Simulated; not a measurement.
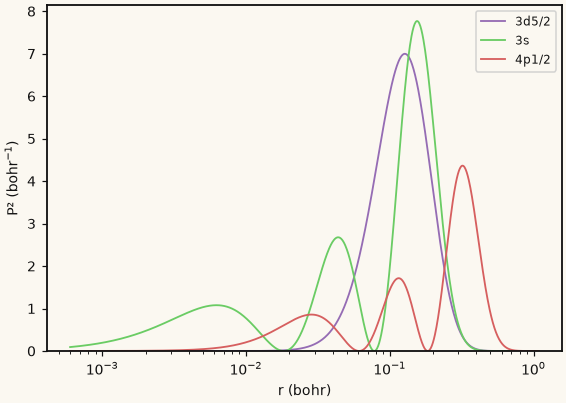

System: the Po⁵²⁺ ion, configuration [Ar] 3d10 4s2 4p2 (4p1/2: 2). Theory: Dirac Kohn-Sham, BLYP, spin-unpolarised, spherical densities, finite nucleus (computed with the in-house radial solver).

```
Z 84
configuration [Ar] 3d10 4s2 4p2
relativity Dirac
functional b88,lyp
spin unpolarised
j_filling energy
nucleus finite rms 5.5628 fm
c 137.035999084
```

The plot shows the radial probability densities P² (large components) of 4p1/2, 3d5/2 and 3s.

Q: Describe it and give its main numbers.

Answer: 3d5/2: outer maximum at 0.127 bohr, ⟨r⟩ = 0.153 bohr, 0 nodes, eigenvalue −5350 eV; 3s: outer maximum at 0.155 bohr, ⟨r⟩ = 0.165 bohr, 2 nodes, eigenvalue −6774 eV; 4p1/2: outer maximum at 0.320 bohr, ⟨r⟩ = 0.323 bohr, 2 nodes, eigenvalue −3171 eV.

The run behind this took 0.08 s of wall time on one thread (processor not recorded).
